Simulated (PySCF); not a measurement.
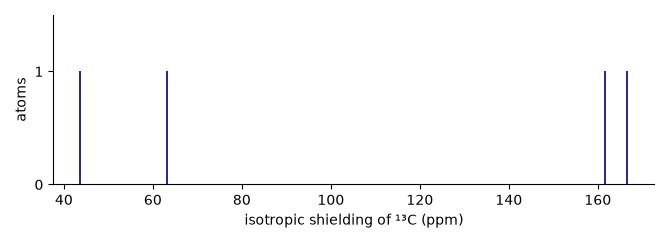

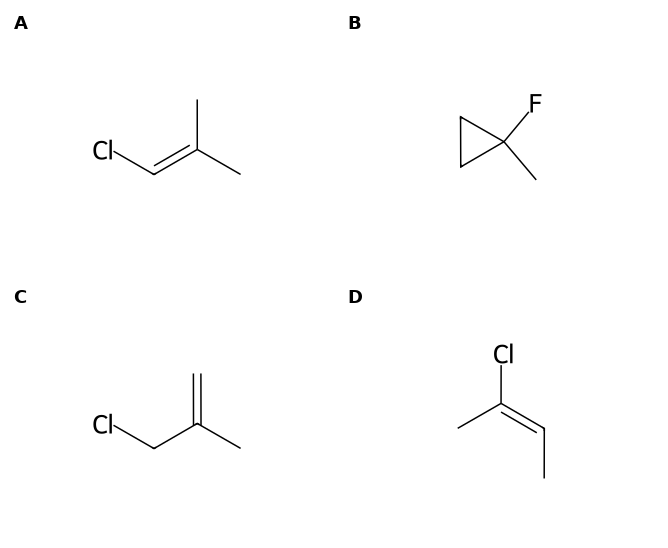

The sticks are computed shieldings of one of the molecules, for one fixed geometry (GFN2-xTB) with near-equal lines merged to their mean. Low shielding means a high chemical shift. Method: GIAO PBE0/pcSseg-1 NMR shielding, non-relativistic, gas phase (PySCF 2.14.0).

**Match the spectrum to a structure.**

A, `CC(C)=CCl`. Its 4 C atoms give lines at 43.7, 63.1, 161.6, 166.6 ppm.

Timing: 4 timed runs behind this (PBE0/pcSseg-1 NMR shielding; inputs of 12 atoms) needed 6.3 to 9.2 s of wall time each, on one thread (processor not recorded).
